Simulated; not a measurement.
## Single-point calculation of As

System: As (Fm-3m, 1 atom in the cell).
Method: DFT, PBE, PAW with the program's default frozen-core files, scalar-relativistic, no spin polarisation.

Its volume is 0.79 times that of the source entry. It belongs to a series of runs on one base structure; here: volume scaled by 0.794, to set the pressure.

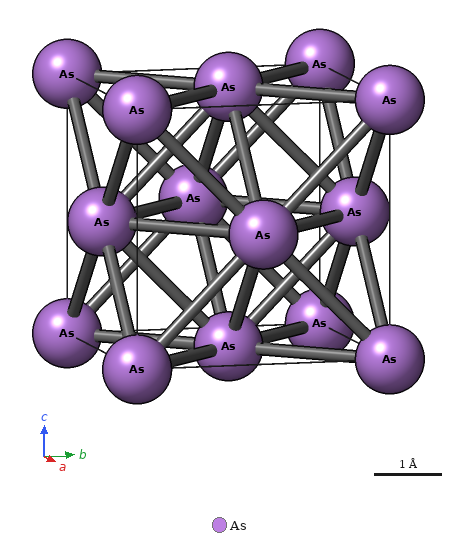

Fig. 1: The input geometry (ball-and-stick view of the cell 4 times as large as that of the calculation, set on its symmetry axes, seen slightly off an axis).

Input file:
```yaml
crystal:
  lattice:
    - [0.0, 1.9730677499, 1.9730677499]
    - [1.9730677499, 0.0, 1.9730677499]
    - [1.9730677499, 1.9730677499, 0.0]
  atoms:
    - { symbol: As, position: [0.0, 0.0, 0.0] }
kpoints:
  mp_grid: { grid: [17, 17, 17] }
scf:
  occupations: { method: fermi_dirac, width: 0.1 }
hamiltonian:
  xc: pbe
  pseudopotentials: { kind: paw }
output:
  forces: true
  stress: true
  eigenvalues: true
  write_density: true
  write_potential: true
  elf: true
  volumetric_format: npy
```

Machine: 1 thread of Intel Xeon (Sapphire Rapids), 64 GiB of memory available, shared host.

Command:
```bash
dft run input.yaml --threads 1 --pin off --max-ram 3584MiB --backend cpu --events-out ev --progress --plain --runs-dir out
```

Output:
```
Engine: dft, x86_64-unknown-linux-gnu
Pseudopotentials: kind: paw
Pseudopotential: As, paw, valence charge 15, recommended cutoff 420 eV (normal), As.paw
Functional definition: PBE
  parameter kappa = 0.804
  parameter beta = 0.06672455060314922
  exchange = pbe_x(kappa = kappa, mu = beta*pi^2/3)
  correlation = pbe_c(beta = beta)
Crystal: 1 atoms, lattice volume = 15.362 Å³
Basis set: ecut = 420 eV, 307 PW (Γ), exchange–correlation on 40×40×40 points (8 copies of the dense FFT grid, shifted against one another)
Bands: 12, of which v1, the nominal top of the filled ones, is band 8 counted from 1 (7 counted from 0)
Symmetry: 48 space group operations
Space group: Fm-3m (ITA 225), of the structure as read, at distance tolerance 2.5e-5 Å
k-points: 165 of 4913
Non-local potential: As, projectors of the file, l = 0: 2, l = 1: 2, l = 2: 3, l = 3: 1
PAW form: soft (Blöchl's): semilocal exchange-correlation on the pseudo side does not see the compensation charge
PAW one-centre angular grid: As, 590 points (default); XC on 64 Gauss nodes
Initial density: superposition of atomic densities (neutral atoms: chi_scale 0, normalization atom), corrected by the library's trained network
Initial wavefunctions: pseudopotential atomic-orbital guess
Functional: x = pbe(κ = 0.804, μ = 0.2195149727645171), c = pbe(β = 0.06672455060314922)
SCF iter   1: F=—  HF=-4855.292573 eV  |F-HF|=—  |Δ(HF+E_count)|=         —  Δρ=2.04e-3  dr2=2.51e-4  ethr=1.77e-3  ⟨swp⟩=5.0  Hψ=11644  notcnv=0
preconditioner: auto → none  [metal: Δε(μ)=0.035 eV  Ē_g=36.489 eV  σ=0.100 eV  W_gap=0.09  n_scr=0 (ndim 8)  ℏωp=36.7 eV  f_vac=0.000  D(μ)=0.69/eV (n_scr^D=8)]
SCF iter   2: F=—  HF=-4855.292668 eV  |F-HF|=—  |Δ(HF+E_count)|=   9.57e-5  Δρ=1.02e-3  dr2=6.19e-5  ethr=1.67e-6  ⟨swp⟩=2.4  Hψ=4498  notcnv=0
SCF iter   3: F=—  HF=-4855.292731 eV  |F-HF|=—  |Δ(HF+E_count)|=   6.28e-5  Δρ=2.84e-4  dr2=4.57e-6  ethr=4.13e-7  ⟨swp⟩=2.0  Hψ=3016  notcnv=0
SCF iter   4: F=—  HF=-4855.292734 eV  |F-HF|=—  |Δ(HF+E_count)|=   2.77e-6  Δρ=2.79e-5  dr2=7.91e-8  ethr=3.05e-8  ⟨swp⟩=2.0  Hψ=3054  notcnv=0
iter 5 did not close the SCF: its close was put off for the readings that it lacked (scf_convergence_deferred on its scf_iter line)
SCF iter   5: F=-4855.292734 eV  HF=-4855.292734 eV  |F-HF|=1.16e-9  |Δ(HF+E_count)|=   2.05e-7  Δρ=4.87e-6  dr2=1.37e-9  ethr=5.27e-10  ⟨swp⟩=2.0  Hψ=3151  notcnv=0
SCF iter   6: F=-4855.292734 eV  HF=-4855.292734 eV  |F-HF|=1.82e-12  |Δ(HF+E_count)|=  6.84e-10  Δρ=2.95e-7  dr2=8.38e-12  ethr=9.14e-12  ⟨swp⟩=4.3  Hψ=9456  notcnv=0
SCF 1 converged in 6 iterations: F = -4855.292734 eV  dr2 = 8.38e-12
  greatest PAW one-centre occupation: 0.999 electrons in one spin orbital (limit 2), on the As atom at site 0 (counted from 0), in its partial waves of l = 2
```

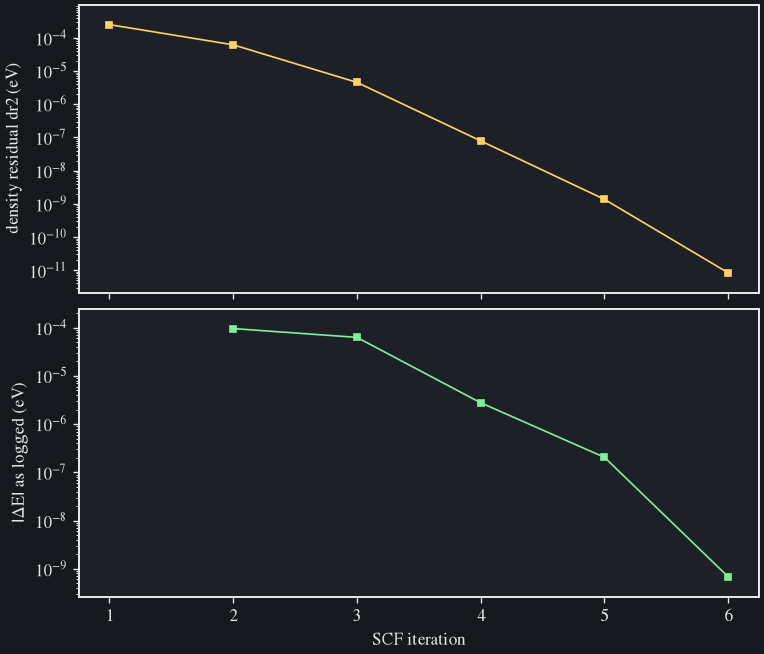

Fig. 2: Convergence of the self-consistent field: density residual dr2 and size of the energy change against the SCF iteration. The residual falls at every step.

```
SCF converged after 6 iterations
Free energy (F): -4855.292734 eV
Harris-Foulkes:  -4855.292734 eV  (|F-HF|=1.82e-12)
Internal energy: -4855.271499 eV  (E = F + TS)
E sigma→0 (E₀):  -4855.282116 eV
Entropy (-TS):   -0.021235 eV (-21.235 meV/atom)
Fermi energy:    16.696289 eV
--- Per-component energies (eV) ---
  E_band       = -149.043920
  E_kinetic    = 106.204772
  E_local      = -1249.878392  (includes V_loc(G=0)·N_el)
  E_nonlocal   = -670.802725
  E_hartree    = 756.743903
  E_xc         = -81.282083
  E_vxc        = -81.954982  (∫ρ·V_xc dr)
  E_paw        = -1834.088032  (= ΣΔE_a)
  E_vpaw       = 233.899465  (= ΣTr[D̂ρ^β])
  E_aug_tail   = 0.000007  (compensation charges beyond the density's cutoff)
  E_ewald      = -1882.168947
  E_smearing   = -0.021235  (= −TS)
  E_closure    = 0.000000  (closes the sum)
  Σ components = -4855.292734   (vs F -4855.292734, Δ=0.00e0)
--- Forces (eV/Å), atoms counted from 1 ---
  atom   1  As    -0.00000000     0.00000000     0.00000000
  max |Σ_I F_I| component: 5.34e-32 eV/Å
--- Stress (GPa, compression-positive) ---
       29.826024      -0.000000      -0.000000
       -0.000000      29.826024      -0.000000
       -0.000000       0.000000      29.826024
  P = ⅓ Tr σ = 29.8260 GPa (298.260 kbar)
--- Band table (eV; the first three rows and the last of 165) ---
  k-point 0: bands = ["-19.7810", "-19.7810", "-19.7810", "-19.7418", "-19.7418", "-0.6754", "24.3010", "24.3010", "24.3010", "30.2000", "30.2000", "30.2000"]
  k-point 1: bands = ["-19.7808", "-19.7795", "-19.7795", "-19.7419", "-19.7419", "-0.5770", "23.3377", "24.1493", "24.1493", "29.6819", "30.4665", "30.4665"]
  k-point 2: bands = ["-19.7802", "-19.7757", "-19.7757", "-19.7415", "-19.7415", "-0.2819", "21.2057", "23.7758", "23.7758", "29.1404", "31.1080", "31.1080"]
  k-point 164: bands = ["-19.7711", "-19.7650", "-19.7524", "-19.7255", "-19.6941", "8.2666", "11.7253", "12.3051", "14.3537", "29.1483", "31.0499", "32.4214"]
```

File rho_z.tsv:
```
# z_ang	rho[e/angstrom^3]
# format = dft-planar-average/11
# lattice	0.000000000	1.973067750	1.973067750
# lattice	1.973067750	0.000000000	1.973067750
# lattice	1.973067750	1.973067750	0.000000000
# sites	1
# site	33	0.000000000	0.000000000	0.000000000
0.000000	2.584923e0
0.139517	2.389981e0
0.279034	1.903507e0
0.418551	1.340142e0
0.558068	8.777086e-1
0.697585	5.771531e-1
0.837102	4.099111e-1
0.976619	3.227153e-1
1.116136	2.764023e-1
1.255653	2.520929e-1
1.395170	2.441873e-1
1.534687	2.520929e-1
1.674204	2.764023e-1
1.813720	3.227153e-1
1.953237	4.099111e-1
2.092754	5.771531e-1
2.232271	8.777086e-1
2.371788	1.340142e0
2.511305	1.903507e0
2.650822	2.389981e0
```

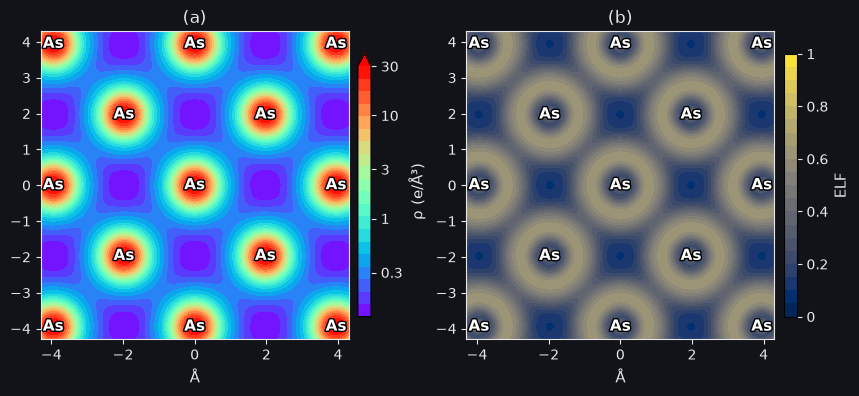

Fig. 3: (a) valence pseudo-density; (b) electron localisation function on the (001) plane of the conventional cell. The section cuts through As sites. As–As (2.79 Å): ρ is about 0.29 e/Å³ halfway; the ELF peaks at about 0.65 between the atoms. Away from the nuclei the density in this plane falls to 0.11 e/Å³ at its lowest. Core electrons are frozen (PAW), so the fields are smoothed inside the atomic spheres.

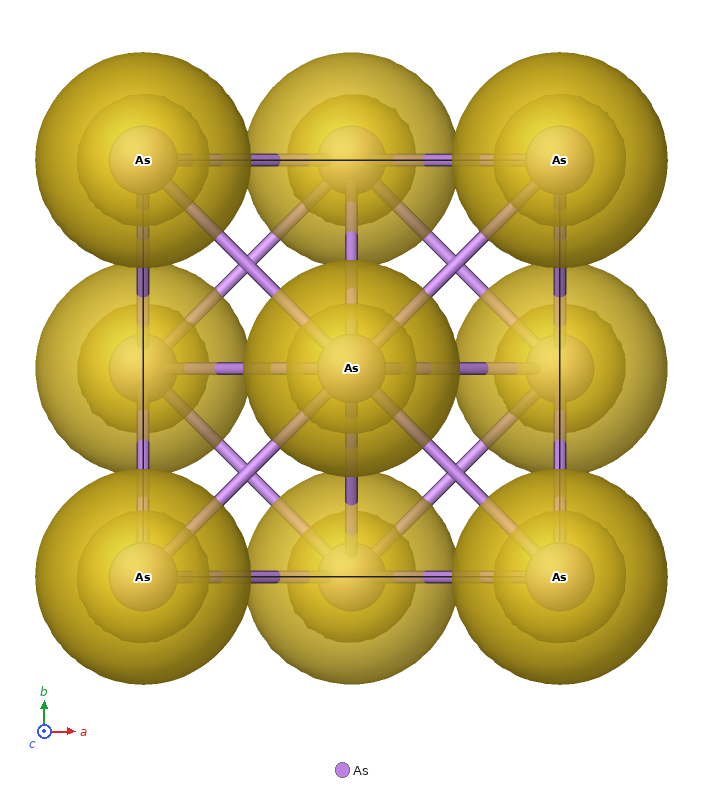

Fig. 4: Isosurface of the electron localisation function at 0.55 (yellow), seen along the c axis. Core shells and regions of very low density are left out. Sticks mark near contacts. The outline is the cell set on symmetry axes. Profiles from the grid: As–As (2.79 Å): the ELF peaks at about 0.65 between the atoms.

Key numbers:

| quantity | value |
| --- | --- |
| outcome | converged |
| space group (tolerance 0.01 Å) | Fm-3m (225) |
| electrons treated | 15 |
| free energy | −4855.2927 eV |
| Fermi energy | 16.696 eV |
| pressure | 29.83 GPa |
| largest force (length of the vector) | under 0.001 eV/Å |
| wall time | 2 s |
| peak memory | 0.36 GiB |

Notes:

The cell is under a pressure of 30 GPa at this level, so it is not at its equilibrium volume.
